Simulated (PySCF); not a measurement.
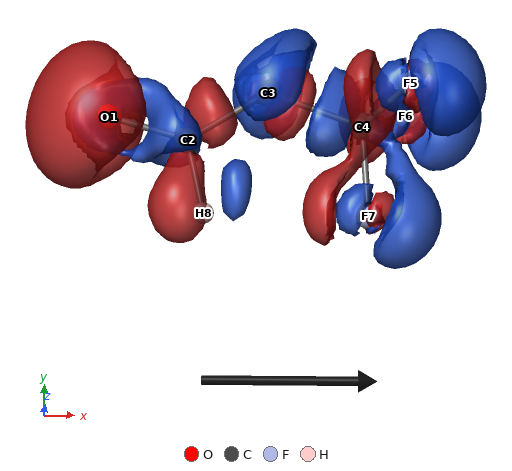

Figure. C3HF3O, triplet, SMILES `O=C[C]C(F)(F)F`. Change of the electron density in a uniform field of 0.51 V/Å along +x (arrow), surfaces at ±0.004 e/Å³ (red: gain, blue: loss).

PySCF calculation, B3LYP/aug-cc-pVDZ, gas phase; geometry: GFN2-xTB. No frequency check shows the geometry to be a minimum. The stability of the open-shell solution wasn't checked. This spin state may not be the molecule's ground state. GFN2-xTB doesn't know the spin state, so this open-shell geometry is rough.

Geometry (Å), atoms numbered from 1:

```
O1      -2.9391    0.1813    0.0007
C2      -1.7809   -0.1538   -0.0003
C3      -0.5902    0.5631    0.0073
C4       0.7971    0.0614    0.0014
F5       1.4742    0.4691    1.0808
F6       1.4714    0.4891   -1.0748
F7       0.8886   -1.2929   -0.0112
H8      -1.5520   -1.2623   -0.0093
```

How large is the response?

Answer. The induced dipole is 1.55 D (along the field); α along this axis, from the fields in both directions, is 62 bohr³ (9.1 Å³).

Which atoms gain and lose the most charge?

Answer. Electrons gather most on O1 (Hirshfeld charge changes by −0.053 e) and leave F5 and F6 alike most (+0.018 e); 0.118 electrons are displaced in all.

The PySCF run behind this (8 atoms in its input) took 2 min of wall time on one thread of Arm Neoverse V2. The host was shared with other jobs, which can slow a run.
